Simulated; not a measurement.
## Run report: B₂H₃SF, geometry relaxation

The run: geometry relaxation of B₂H₃SF, SMILES BSBF. Method and program: RKS PBE0-D4/def2-TZVP.

Figures and captions count atoms from 1; the log counts them from 0 in places.

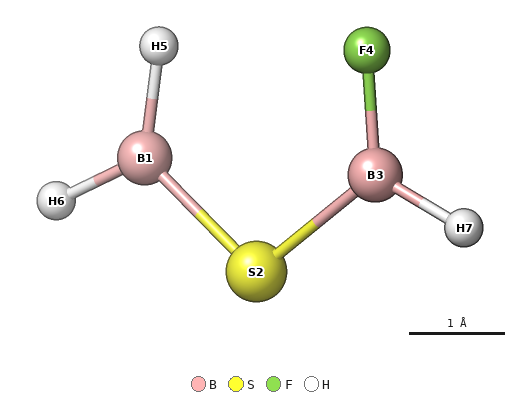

The input geometry (ball-and-stick view, seen at a tilt; atoms are numbered from 1 in the order of the input). Bond lengths as drawn: B–F 1.32 Å, B–H 1.21 to 1.22 Å and B–S 1.80 to 1.84 Å.

Input:
```yaml
crystal:
  periodic: [false, false, false]
  atoms:
    - { symbol: B, position_ang: [0.200901, -0.518846, -1.326776] }
    - { symbol: S, position_ang: [-1.051223, 0.36722, -0.378497] }
    - { symbol: B, position_ang: [-0.296476, 0.550916, 1.287862] }
    - { symbol: F, position_ang: [0.910442, 0.082581, 1.569979] }
    - { symbol: H, position_ang: [1.25189, -0.845752, -0.823986] }
    - { symbol: H, position_ang: [-0.082775, -0.757206, -2.480535] }
    - { symbol: H, position_ang: [-0.932749, 1.121077, 2.151953] }
basis:
  gaussian: { orbitals: def2-TZVP }
hamiltonian:
  xc: pbe0
  dispersion: d4
output:
  forces: true
relax:
  f_tol: 0.003
  max_steps: 120
```

Hardware: 1 thread of Arm Neoverse N1, 98 GiB of memory available, shared host.

Launched with:
```bash
dft run input.yaml --threads 1 --pin off --max-ram 2560MiB --backend cpu --events-out ev --progress --plain --runs-dir out
```

What the program printed:
```
The last accepted step is kept in [file] (removed where the run ends without a failure and the disk answers)
Engine: dft, aarch64-unknown-linux-gnu
Functional definition: PBE0
  parameter a = 0.25
  parameter kappa = 0.804
  parameter beta = 0.06672455060314922
  exchange = (1 - a)*pbe_x(kappa = kappa, mu = beta*pi^2/3) + a*exact_x
  correlation = pbe_c(beta = beta)
897 factors; their error is unknown
mean field evaluation 1: about -14947.6053 eV, gradient 3.0e1 eV
mean field evaluation 2: about -14946.7544 eV, gradient 4.0e1 eV
mean field evaluation 4: about -14949.3374 eV, gradient 1.4e0 eV
mean field evaluation 8: about -14949.3423 eV, gradient 2.7e-2 eV
mean field evaluation 16: about -14949.3719 eV, gradient 2.4e-5 eV
mean field -14949.37191765 eV, -549.3792849255 hartree, gradient 2.4e-5 eV, S^2 0.000000; 0 other end points of the search recorded, 0 dependent functions left out
the calculation of the forces begins
reference -14949.37194893 eV, -549.3792860749 hartree; 19, 19 occupied and 129, 129 virtual orbitals, 897 factors
relax step   1: F+E_penalty+E_count = -14949.47491855 eV  Δ(F+E_penalty+E_count) = +0.000e0 eV  max|allowed force component| = 4.721e-1 eV/Å  Δτ_max = 0.0000 Å  (27 SCF iters, accepted)
these checks for a lower state are left out or cut short: starts, cluster_reference, orbital_swaps, neighbouring_geometries, increment
897 factors; their error is unknown
mean field -14949.39283045 eV, -549.3800534565 hartree, gradient 2.2e-5 eV, S^2 0.000000; 0 other end points of the search recorded, 0 dependent functions left out
the calculation of the forces begins
reference -14949.39286164 eV, -549.3800546028 hartree; 19, 19 occupied and 129, 129 virtual orbitals, 897 factors
relax step   2: F+E_penalty+E_count = -14949.49601063 eV  Δ(F+E_penalty+E_count) = -2.109e-2 eV  max|allowed force component| = 1.670e-1 eV/Å  Δτ_max = 0.0232 Å  (31 SCF iters, accepted)
these checks for a lower state are left out or cut short: starts, cluster_reference, orbital_swaps, neighbouring_geometries, increment
897 factors; their error is unknown
mean field -14949.39478528 eV, -549.3801252953 hartree, gradient 2.2e-5 eV, S^2 0.000000; 0 other end points of the search recorded, 0 dependent functions left out
the calculation of the forces begins
reference -14949.39481643 eV, -549.3801264401 hartree; 19, 19 occupied and 129, 129 virtual orbitals, 897 factors
relax step   3: F+E_penalty+E_count = -14949.49804908 eV  Δ(F+E_penalty+E_count) = -2.038e-3 eV  max|allowed force component| = 7.981e-2 eV/Å  Δτ_max = 0.0088 Å  (31 SCF iters, accepted)
these checks for a lower state are left out or cut short: starts, cluster_reference, orbital_swaps, neighbouring_geometries, increment
897 factors; their error is unknown
mean field evaluation 32: about -14949.3634 eV, gradient 3.4e-1 eV
mean field -14949.39480421 eV, -549.3801259910 hartree, gradient 2.2e-5 eV, S^2 0.000000; 0 other end points of the search recorded, 0 dependent functions left out
the calculation of the forces begins
reference -14949.39483536 eV, -549.3801271357 hartree; 19, 19 occupied and 129, 129 virtual orbitals, 897 factors
relax step   4: F+E_penalty+E_count = -14949.49806396 eV  Δ(F+E_penalty+E_count) = -1.488e-5 eV  max|allowed force component| = 5.914e-2 eV/Å  Δτ_max = 0.0066 Å  (31 SCF iters, accepted)
these checks for a lower state are left out or cut short: starts, cluster_reference, orbital_swaps, neighbouring_geometries, increment
897 factors; their error is unknown
mean field -14949.39313743 eV, -549.3800647381 hartree, gradient 2.2e-5 eV, S^2 0.000000; 0 other end points of the search recorded, 0 dependent functions left out
the calculation of the forces begins
reference -14949.39316858 eV, -549.3800658828 hartree; 19, 19 occupied and 129, 129 virtual orbitals, 897 factors
relax step   5: F+E_penalty+E_count = -14949.49643897 eV  Δ(F+E_penalty+E_count) = +1.625e-3 eV  max|allowed force component| = 1.116e-1 eV/Å  Δτ_max = 0.0190 Å  (30 SCF iters, rejected (line search))
these checks for a lower state are left out or cut short: starts, cluster_reference, orbital_swaps, neighbouring_geometries, increment
897 factors; their error is unknown
mean field -14949.39496293 eV, -549.3801318237 hartree, gradient 2.2e-5 eV, S^2 0.000000; 0 other end points of the search recorded, 0 dependent functions left out
the calculation of the forces begins
reference -14949.39499407 eV, -549.3801329680 hartree; 19, 19 occupied and 129, 129 virtual orbitals, 897 factors
relax step   6: F+E_penalty+E_count = -14949.49828634 eV  Δ(F+E_penalty+E_count) = -2.224e-4 eV  max|allowed force component| = 2.659e-2 eV/Å  Δτ_max = 0.0095 Å  (31 SCF iters, accepted)
these checks for a lower state are left out or cut short: starts, cluster_reference, orbital_swaps, neighbouring_geometries, increment
897 factors; their error is unknown
mean field -14949.39515068 eV, -549.3801387235 hartree, gradient 2.2e-5 eV, S^2 0.000000; 0 other end points of the search recorded, 0 dependent functions left out
the calculation of the forces begins
reference -14949.39518183 eV, -549.3801398682 hartree; 19, 19 occupied and 129, 129 virtual orbitals, 897 factors
relax step   7: F+E_penalty+E_count = -14949.49842561 eV  Δ(F+E_penalty+E_count) = -1.393e-4 eV  max|allowed force component| = 9.759e-4 eV/Å  Δτ_max = 0.0068 Å  (32 SCF iters, accepted)
897 factors; their error is unknown
mean field evaluation 64: about -14949.3039 eV, gradient 5.8e0 eV
```

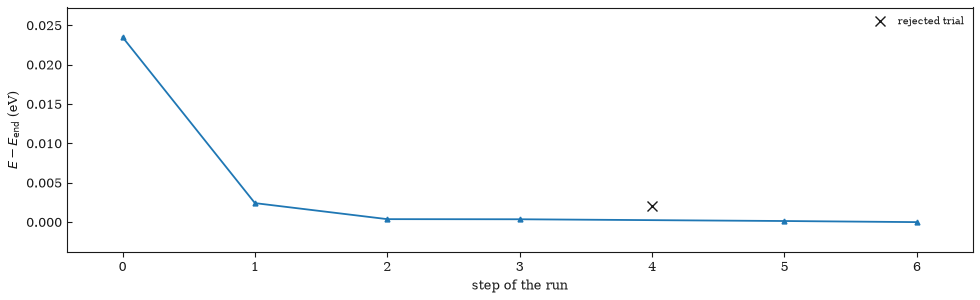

Progress of the relaxation, step by step (the first geometry is step 0 here and step 1 in the log).

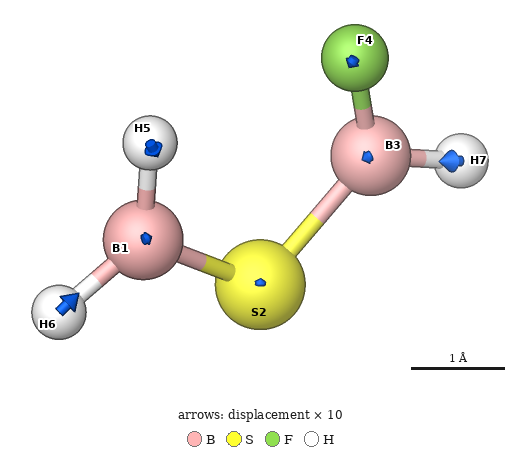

The starting structure with the displacements as blue arrows, magnified 10 times (ball-and-stick view, seen at a tilt). The two geometries are laid on each other by the best rigid fit. The energy falls by 0.024 eV in 6 geometry steps. The largest force component goes from 0.47 to 0.00098 eV/Å. The line search rejected the trial step at point 4 (counted from 0) and went back. The largest moves after the best rigid fit, 0.031 Å, are those of H6 and H7. Largest moves by element: H 0.031 Å, F 0.014 Å, B 0.012 Å, S 0.008 Å. Among the contacts that change: B1–H5 1.210 → 1.189 Å, B3–H7 1.215 → 1.194 Å, S2–B3 1.839 → 1.822 Å, B1–S2 1.803 → 1.791 Å. (Atoms are counted from 1 in the order of the input.)

```
mean field -14949.39515068 eV, -549.3801387235 hartree, gradient 2.7e-5 eV, S^2 0.000000; 1 other end points of the search recorded, 0 dependent functions left out
the calculation of the forces begins
reference -14949.39518183 eV, -549.3801398682 hartree; 19, 19 occupied and 129, 129 virtual orbitals, 897 factors
Total energy: -14949.49845676 eV, -549.3839351518 hartree
Atom 0 at     0.199072    -0.514390    -1.316308 Å, force     0.000976    -0.000388     0.000273 eV/Å
Atom 1 at    -1.044867     0.364412    -0.374496 Å, force     0.000485    -0.000323    -0.000007 eV/Å
Atom 2 at    -0.296107     0.546712     1.276671 Å, force     0.000048     0.000142     0.000885 eV/Å
Atom 3 at     0.900820     0.082040     1.560078 Å, force     0.000558    -0.000031     0.000088 eV/Å
Atom 4 at     1.231967    -0.834647    -0.823168 Å, force    -0.000677    -0.000121    -0.000712 eV/Å
Atom 5 at    -0.073719    -0.752275    -2.451079 Å, force    -0.000468     0.000313    -0.000328 eV/Å
Atom 6 at    -0.917155     1.108138     2.128303 Å, force    -0.000921     0.000409    -0.000199 eV/Å
Dipole moment:    -0.046422     0.027968     0.019858 e Å
```

Trajectory as extended XYZ (Å, eV, eV/Å), 7 frames, from step=1 to step=7:
```
7
Properties=species:S:1:pos:R:3:forces:R:3 step=1 energy=-14949.47492
B     0.2009   -0.5188   -1.3268    0.1192  -0.0787  -0.0775
S    -1.0512    0.3672   -0.3785    0.3339  -0.1012   0.1682
B    -0.2965    0.5509    1.2879    0.0518   0.0063   0.1048
F     0.9104    0.0826    1.5700   -0.4721   0.1886  -0.0957
H     1.2519   -0.8458   -0.8240   -0.4389   0.1328  -0.2204
H    -0.0828   -0.7572   -2.4805    0.1266   0.0874   0.4573
H    -0.9327    1.1211    2.1520    0.2794  -0.2352  -0.3367
7
Properties=species:S:1:pos:R:3:forces:R:3 step=2 energy=-14949.49601
B     0.2007   -0.5157   -1.3191   -0.0190   0.0020  -0.0048
S    -1.0493    0.3666   -0.3769    0.1666  -0.0556   0.0753
B    -0.2969    0.5477    1.2807    0.0266  -0.0072  -0.0227
F     0.9045    0.0828    1.5609   -0.1670   0.0633  -0.0300
H     1.2375   -0.8390   -0.8228   -0.1199   0.0395  -0.0559
H    -0.0754   -0.7535   -2.4588    0.0382   0.0243   0.1235
H    -0.9211    1.1112    2.1359    0.0745  -0.0662  -0.0853
7
Properties=species:S:1:pos:R:3:forces:R:3 step=3 energy=-14949.49805
B     0.1987   -0.5169   -1.3163   -0.0077   0.0374   0.0064
S    -1.0447    0.3641   -0.3744    0.0146   0.0106  -0.0039
B    -0.2940    0.5522    1.2758   -0.0313  -0.0798   0.0007
F     0.8995    0.0801    1.5609    0.0157   0.0232  -0.0024
H     1.2325   -0.8336   -0.8241    0.0082  -0.0109   0.0052
H    -0.0738   -0.7521   -2.4513   -0.0062  -0.0132  -0.0040
H    -0.9182    1.1061    2.1294    0.0066   0.0326  -0.0020
7
Properties=species:S:1:pos:R:3:forces:R:3 step=4 energy=-14949.49806
B     0.1982   -0.5167   -1.3163    0.0063   0.0419   0.0019
S    -1.0414    0.3696   -0.3758   -0.0053   0.0039  -0.0089
B    -0.2941    0.5513    1.2758   -0.0253  -0.0591   0.0080
F     0.8987    0.0793    1.5631    0.0273   0.0105  -0.0066
H     1.2340   -0.8296   -0.8268    0.0138  -0.0188   0.0150
H    -0.0761   -0.7575   -2.4492   -0.0128  -0.0129  -0.0154
H    -0.9192    1.1036    2.1292   -0.0040   0.0347   0.0060
7
Properties=species:S:1:pos:R:3:forces:R:3 step=5 energy=-14949.49644 accepted=F
B     0.2032   -0.5066   -1.3185   -0.0667  -0.0958   0.0568
S    -1.0489    0.3529   -0.3708   -0.0306   0.0108  -0.0180
B    -0.3008    0.5373    1.2792    0.0566   0.1116  -0.0519
F     0.9027    0.0877    1.5559    0.0166  -0.0484   0.0301
H     1.2258   -0.8438   -0.8188    0.0528   0.0276  -0.0045
H    -0.0701   -0.7441   -2.4516    0.0122   0.0293  -0.0489
H    -0.9119    1.1165    2.1245   -0.0408  -0.0352   0.0364
7
Properties=species:S:1:pos:R:3:forces:R:3 step=6 energy=-14949.49829
B     0.1986   -0.5132   -1.3141   -0.0122  -0.0006  -0.0200
S    -1.0478    0.3664   -0.3763    0.0266  -0.0103   0.0096
B    -0.2952    0.5453    1.2734   -0.0199   0.0159   0.0235
F     0.9011    0.0795    1.5572    0.0036  -0.0049  -0.0131
H     1.2309   -0.8304   -0.8179   -0.0012  -0.0024  -0.0055
H    -0.0731   -0.7539   -2.4489    0.0077  -0.0010   0.0039
H    -0.9144    1.1063    2.1267   -0.0045   0.0033   0.0015
7
Properties=species:S:1:pos:R:3:forces:R:3 step=7 energy=-14949.49843
B     0.1991   -0.5144   -1.3163    0.0010  -0.0004   0.0003
S    -1.0449    0.3644   -0.3745    0.0005  -0.0003   0.0000
B    -0.2961    0.5467    1.2767    0.0000   0.0001   0.0009
F     0.9008    0.0820    1.5601    0.0006   0.0000   0.0001
H     1.2320   -0.8346   -0.8232   -0.0007  -0.0001  -0.0007
H    -0.0737   -0.7523   -2.4511   -0.0005   0.0003  -0.0003
H    -0.9172    1.1081    2.1283   -0.0009   0.0004  -0.0002
```

Key numbers:

| quantity | value |
| --- | --- |
| outcome | converged |
| total energy | −14949.4985 eV |
| mean-field energy | −14949.3952 eV |
| largest force (length of the vector) at the end | 0.001 eV/Å |
| wall time | 64 s |
| peak memory | 0.25 GiB |
